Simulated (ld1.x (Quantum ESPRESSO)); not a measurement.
# A PAW potential for osmium, from input to tests, part 2 of 2

Task: generate the file, and judge it by its errors in other configurations, its logarithmic derivatives, its ghosts and its cutoff.

ld1.x (Quantum ESPRESSO) 7.5; PBE, scalar-relativistic. Earlier steps stand in the parts before.

## Step 3: Testing the new file in other configurations

File Os.test.in:

```
 &input
   title='Os', zed=76., rel=1, dft='PBE', iswitch=2,
   config='[Xe] 4f14 5d6 6s2 6p0'
 /
 &test
   file_pseudo='Os.UPF', nconf=8,
   configts(1)='4f14 5s2 5p6 5d6 6s2 6p0',
   configts(2)='4f14 5s2 5p6 5d6 6s1 6p0',
   configts(3)='4f14 5s2 5p6 5d6 6s0 6p0',
   configts(4)='4f14 5s2 5p6 5d5 6s0 6p0',
   configts(5)='4f14 5s2 5p6 5d5 6s2 6p0',
   configts(6)='4f14 5s2 5p5 5d6 6s2 6p0',
   configts(7)='4f13 5s2 5p6 5d7 6s1 6p0',
   configts(8)='4f14 5s2 5p6 5d6.5 6s1.5 6p0'
 /
```

On the command line:

```console
$ ld1.x < Os.test.in > Os.test.out
```

Os.test.out, the pseudopotential blocks, each with the warnings that came before it:

```text
     ---------------------- Testing the pseudopotential ----------------------

     Os
     scalar relativistic calculation

     atomic number is 76.00   valence charge is 30.00
     dft =SLA  PW   PBX  PBC   lsd =0 sic =0 latt =0  beta=0.20 tr2=1.0E-14
     mesh =1275 r(mesh) =  98.91557 xmin = -7.00 dx = 0.01250

     n l     nl             e AE (Ry)        e PS (Ry)    De AE-PS (Ry)
     4 3     4F   1(14.00)       -3.82038       -3.82032       -0.00005
     1 0     5S   1( 2.00)       -6.72891       -6.72888       -0.00003
     2 1     5P   1( 6.00)       -3.73661       -3.73658       -0.00003
     3 2     5D   1( 6.00)       -0.45972       -0.45971       -0.00001
     2 0     6S   1( 2.00)       -0.45176       -0.45176        0.00000
     3 1     6P   1( 0.00)       -0.09329       -0.09330        0.00000

     eps = 2.9E-15  iter = 10

     Etot =  -34507.716204 Ry,  -17253.858102 Ha, -469501.397053 eV
     Etotps = -1482.713201 Ry,    -741.356601 Ha,  -20173.340807 eV

     Ekin =    1500.636988 Ry,     750.318494 Ha,   20417.206347 eV
     Encl =   -3133.019616 Ry,   -1566.509808 Ha,  -42626.903449 eV
     Ehrt =     825.989963 Ry,     412.994981 Ha,   11238.165956 eV
     Ecxc =    -676.320536 Ry,    -338.160268 Ha,   -9201.809661 eV

     ---------------------- End of pseudopotential test ----------------------

     ---------------------- Testing the pseudopotential ----------------------

     Os
     [...]
     n l     nl             e AE (Ry)        e PS (Ry)    De AE-PS (Ry)
     4 3     4F   1(14.00)       -4.41068       -4.41453        0.00385
     1 0     5S   1( 2.00)       -7.32049       -7.32124        0.00075
     2 1     5P   1( 6.00)       -4.33036       -4.33219        0.00183
     3 2     5D   1( 6.00)       -1.03916       -1.04049        0.00133
     2 0     6S   1( 1.00)       -0.96585       -0.96547       -0.00038
     3 1     6P   1( 0.00)       -0.52175       -0.51978       -0.00197

     eps = 5.3E-15  iter = 26

     Etot =  -34507.012330 Ry,  -17253.506165 Ha, -469491.820349 eV
     Etotps = -1482.009240 Ry,    -741.004620 Ha,  -20163.762919 eV
     dEtot_ae =       0.703875 Ry
     dEtot_ps =       0.703962 Ry,   Delta E=      -0.000087 Ry

     [...]
     ---------------------- End of pseudopotential test ----------------------

     ---------------------- Testing the pseudopotential ----------------------

     Os
     [...]
     n l     nl             e AE (Ry)        e PS (Ry)    De AE-PS (Ry)
     4 3     4F   1(14.00)       -5.08019       -5.08787        0.00768  !
     1 0     5S   1( 2.00)       -7.98976       -7.99094        0.00117
     2 1     5P   1( 6.00)       -5.00008       -5.00365        0.00356
     3 2     5D   1( 6.00)       -1.68483       -1.68736        0.00253
     2 0     6S   1( 0.00)       -1.52855       -1.52737       -0.00118
     3 1     6P   1( 0.00)       -1.01023       -1.00115       -0.00907  !

     eps = 2.6E-15  iter = 22

     Etot =  -34505.769134 Ry,  -17252.884567 Ha, -469474.905810 eV
     Etotps = -1480.766371 Ry,    -740.383186 Ha,  -20146.852834 eV
     dEtot_ae =       1.947070 Ry
     dEtot_ps =       1.946830 Ry,   Delta E=       0.000240 Ry

     [...]
     ---------------------- End of pseudopotential test ----------------------

     Warning: n=1, l=0 expected 0 nodes, found 1
     Warning: n=2, l=1 expected 0 nodes, found 1
     ---------------------- Testing the pseudopotential ----------------------

     Os
     [...]
     n l     nl             e AE (Ry)        e PS (Ry)    De AE-PS (Ry)
     4 3     4F   1(14.00)       -6.08946       -6.06483       -0.02463  !
     1 0     5S   1( 2.00)       -8.98368       -8.98054       -0.00314
     2 1     5P   1( 6.00)       -5.97399       -5.97055       -0.00344
     3 2     5D   1( 5.00)       -2.57129       -2.56910       -0.00220
     2 0     6S   1( 0.00)       -2.23706       -2.23651       -0.00055
     3 1     6P   1( 0.00)       -1.62213       -1.58823       -0.03390  !

     eps = 6.5E-15  iter = 18

     Etot =  -34503.648948 Ry,  -17251.824474 Ha, -469446.059215 eV
     Etotps = -1478.645075 Ry,    -739.322537 Ha,  -20117.991127 eV
     dEtot_ae =       4.067256 Ry
     dEtot_ps =       4.068126 Ry,   Delta E=      -0.000870 Ry

     [...]
     ---------------------- End of pseudopotential test ----------------------

     ---------------------- Testing the pseudopotential ----------------------

     Os
     [...]
     n l     nl             e AE (Ry)        e PS (Ry)    De AE-PS (Ry)
     4 3     4F   1(14.00)       -4.64119       -4.61185       -0.02935  !
     1 0     5S   1( 2.00)       -7.54128       -7.53715       -0.00413
     2 1     5P   1( 6.00)       -4.53571       -4.52851       -0.00720  !
     3 2     5D   1( 5.00)       -1.19014       -1.18502       -0.00512  !
     2 0     6S   1( 2.00)       -1.04202       -1.04368        0.00165
     3 1     6P   1( 0.00)       -0.56681       -0.56720        0.00038

     eps = 7.4E-15  iter = 29

     Etot =  -34506.901985 Ry,  -17253.450992 Ha, -469490.319032 eV
     Etotps = -1481.901055 Ry,    -740.950528 Ha,  -20162.290994 eV
     dEtot_ae =       0.814220 Ry
     dEtot_ps =       0.812146 Ry,   Delta E=       0.002073 Ry

     [...]
     ---------------------- End of pseudopotential test ----------------------

     ---------------------- Testing the pseudopotential ----------------------

     Os
     [...]
     n l     nl             e AE (Ry)        e PS (Ry)    De AE-PS (Ry)
     4 3     4F   1(14.00)       -4.84828       -4.86507        0.01679  !
     1 0     5S   1( 2.00)       -7.69535       -7.70873        0.01338  !
     2 1     5P   1( 5.00)       -4.66496       -4.66713        0.00217
     3 2     5D   1( 6.00)       -1.26416       -1.25773       -0.00643  !
     2 0     6S   1( 2.00)       -1.06114       -1.06307        0.00193
     3 1     6P   1( 0.00)       -0.57353       -0.57317       -0.00036

     eps = 5.6E-15  iter = 23

     Etot =  -34503.532921 Ry,  -17251.766461 Ha, -469444.480588 eV
     Etotps = -1478.523988 Ry,    -739.261994 Ha,  -20116.343655 eV
     dEtot_ae =       4.183283 Ry
     dEtot_ps =       4.189213 Ry,   Delta E=      -0.005930 Ry

     [...]
     ---------------------- End of pseudopotential test ----------------------

     BEWARE! Errors in PS-KS equations
     Warning: n=2, l=0 expected 1 nodes, found 2
     Warning: n=3, l=1 expected 1 nodes, found 6
     Warning: n=3, l=2 expected 0 nodes, found 1
     ---------------------- Testing the pseudopotential ----------------------

     Os
     [...]
     n l     nl             e AE (Ry)        e PS (Ry)    De AE-PS (Ry)
     4 3     4F   1(13.00)       -5.16162       -7.64753        2.48592  !
     1 0     5S   1( 2.00)       -7.62733       -5.83696       -1.79037  !
     2 1     5P   1( 6.00)       -4.55628       -2.86829       -1.68799  !
     3 2     5D   1( 7.00)       -1.13102       -1.13102        0.00000
     2 0     6S   1( 1.00)       -0.98151       -0.07357       -0.90794  !
     3 1     6P   1( 0.00)       -0.52617       -0.52617        0.00000

     eps = 6.3E-15  iter = 15

     Etot =  -34503.309376 Ry,  -17251.654688 Ha, -469441.439091 eV
     Etotps =  -711.239557 Ry,    -355.619779 Ha,   -9676.907150 eV
     dEtot_ae =       4.406829 Ry
     dEtot_ps =     771.473644 Ry,   Delta E=    -767.066815 Ry

     [...]
     ---------------------- End of pseudopotential test ----------------------

     ---------------------- Testing the pseudopotential ----------------------

     Os
     [...]
     n l     nl             e AE (Ry)        e PS (Ry)    De AE-PS (Ry)
     4 3     4F   1(14.00)       -3.72737       -3.74126        0.01389  !
     1 0     5S   1( 2.00)       -6.63896       -6.64060        0.00164
     2 1     5P   1( 6.00)       -3.65269       -3.65588        0.00318
     3 2     5D   1( 6.50)       -0.40058       -0.40200        0.00142
     2 0     6S   1( 1.50)       -0.42465       -0.42388       -0.00077
     3 1     6P   1( 0.00)       -0.08252       -0.08134       -0.00118

     eps = 7.0E-15  iter = 22

     Etot =  -34507.712221 Ry,  -17253.856110 Ha, -469501.342849 eV
     Etotps = -1482.709670 Ry,    -741.354835 Ha,  -20173.292755 eV
     dEtot_ae =       0.003984 Ry
     dEtot_ps =       0.003532 Ry,   Delta E=       0.000452 Ry

     [...]
     ---------------------- End of pseudopotential test ----------------------
```

1 test gave no usable energy difference (4f13 5s2 5p6 5d7 6s1 6p0).

The tests as a table, with energies relative to 4f14 5s2 5p6 5d6 6s2 6p0. A star marks tests that logged a warning.

| valence configuration | charge | ΔE all-electron (eV) | error AE − PS (meV) |
| --- | --- | --- | --- |
| 4f14 5s2 5p6 5d6 6s1 6p0 | +1 | 9.577 | -1.2 |
| 4f14 5s2 5p6 5d6 6s0 6p0 | +2 | 26.491 | +3.3 |
| 4f14 5s2 5p6 5d5 6s0 6p0 * | +3 | 55.338 | -12 |
| 4f14 5s2 5p6 5d5 6s2 6p0 | +1 | 11.078 | +28 |
| 4f14 5s2 5p5 5d6 6s2 6p0 | +1 | 56.916 | -81 |
| 4f14 5s2 5p6 5d6.5 6s1.5 6p0 | 0 | 0.054 | +6.1 |

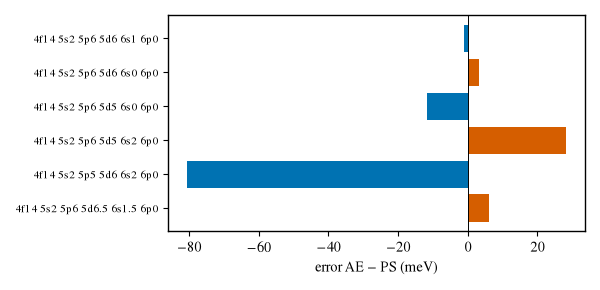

Error of the potential in each test configuration.

## Step 4: Does it scatter like the atom?

Taken from the files of the generation run. The phase is arctan(r·u′/u) with u = r·R, unwrapped, with energies in Ry. A pole is an energy at which the radial function vanishes at the test radius. The pseudo phase is shifted by a multiple of π to meet the all-electron one at the reference energy. Levels narrower than the energy grid can be missing from the poles. Left out: s, p, where the overlap operator is not positive , so their phases aren't trusted. The last column is the largest difference on the grid between −1 and +1 Ry.

| channel | radius (bohr) | reference (Ry) | poles AE | poles PS | window around the reference with phases within 0.05 rad (Ry) | largest difference near zero (rad) |
| --- | --- | --- | --- | --- | --- | --- |
| d | 2.86 | -0.46 | -0.15 | -1.07, -0.15 | -1.0 to 1.6 | 0.007 |
| f | 2.86 | -3.82 | -3.82, 3.17 | -3.82, 3.17 | the whole range | 0.000 |

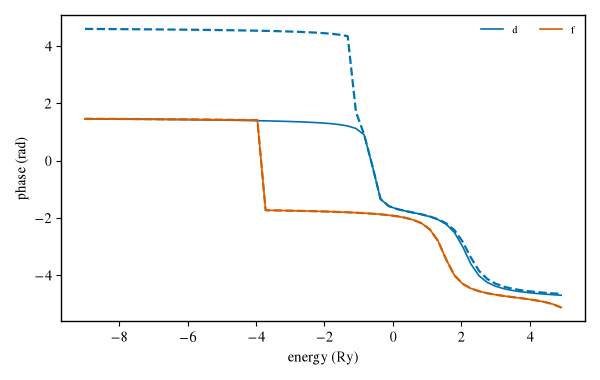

All-electron (solid) and pseudo (dashed) phases against energy.

## Step 5: Cutoff and ghost test in a Bessel basis

A separate test, outside the generator: the pseudo-atom's Hamiltonian at the reference potential is diagonalised in spherical Bessel functions j_l(qr) that vanish at 20 bohr, with q² up to the cutoff.

No cutoffs are read. The overlap operator is not positive in s, p (lowest eigenvalue -0.933), so the test is not defined there. Ghost test: ghost state, bound below the all-electron valence or empty levels of the same l: d at -14.7 eV (s, p not tested).

## Step 6: Outcome

What follows sums up all 2 parts.

| quantity | value |
| --- | --- |
| cutoffs | not determined |
| bound ghosts | d at -14.70 eV |
| largest test error (AE − PS) | -81 meV, for 4f14 5s2 5p5 5d6 6s2 6p0 (1 test unsolved) |
| largest phase difference near zero energy, channels read | 0.007 rad |
| lowest eigenvalue of the overlap (Bessel basis) | -0.933 (p) |

What this shows: A bound ghost (d) makes it unfit for use: electrons can fall into a state that the atom doesn't have. The overlap operator is not positive definite in s, p, so a plane-wave run would break down once the basis is large enough. The worst unpolarised test, 4f14 5s2 5p5 5d6 6s2 6p0, is off by 81 meV on 56.9 eV; by total energies transferability rates as fair where solved. That test lies far up in energy; among those under 40 eV, nearer to bonding, the largest error is 28 meV. Of the tests 1 gave no usable energy difference, which is a warning in itself. No cutoffs are read. Near zero energy the phases of the channels with partial waves that could be evaluated agree within 0.007 rad. The pseudo curves have a pole with no partner nearby in the atom's: d at -1.07 Ry. These are tests on the free atom; a crystal test is still owed.

The calculation behind this took 2.6 s of wall time on one thread of Arm Neoverse V2. The machine was shared with other jobs.
